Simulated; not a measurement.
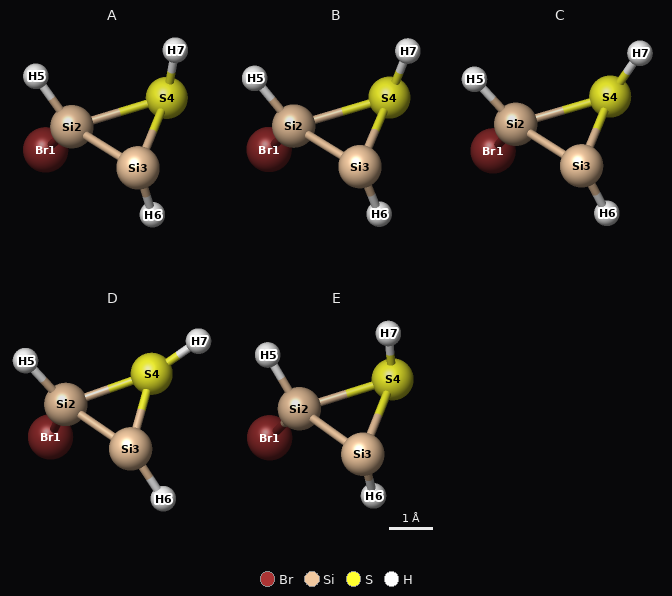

5 geometries from one relaxation of Si$_{2}$H$_{3}$SBr, in shuffled order. The picture is a ball-and-stick view, seen at a tilt.

The run was meant to prepare an end point of a later path (hydrogen shift) calculation, from a guessed geometry; whether the relaxed structure still is that end point isn't judged here.

Computed with RKS B3LYP-D4/def2-SVP. (no spin polarisation; force threshold 0.02 eV/Å; at most 50 steps)

Order the frames from highest to lowest energy.

Answer. D, C, B, A, E. They are steps 0, 2, 3, 4, 11, at +2.308 eV, +0.535 eV, +0.283 eV, +0.133 eV relative to the last. The largest move after the best rigid fit is that of H7, 0.84 Å. By element the largest moves are H 0.84 Å, S 0.50 Å, Si 0.43 Å, Br 0.12 Å. Some distances before and after: Si3–S4 2.086 → 2.511 Å, Si2–S4 2.144 → 2.299 Å, Si2–Si3 2.195 → 2.336 Å, Br1–Si2 2.132 → 2.244 Å. Bond angles that change, for instance: Si2–S4–H7 162.3° → 96.6°, Si2–Si3–H6 122.4° → 85.8°, S4–Si3–H6 111.7° → 84.5°. The energy falls by 2.308 eV in 9 accepted moves (11 points after the start). Largest force component: 3.8 eV/Å at the start, 0.017 eV/Å at the end. The line search rejected the trial steps at points 7, 9 of the run, counted from 0.

Time and hardware: the B3LYP-D4/def2-SVP relaxation behind this (7 atoms in its input) needed 22 s (wall time) on 2 threads of Intel Xeon 6975P-C (Granite Rapids), with a peak memory of 0.25 GiB. Command: `dft run input.yaml --threads 2 --pin off --max-ram 3072MiB --backend cpu --events-out ev --progress --plain --runs-dir out`. The host was shared, so the time is rough. The program was a development build.
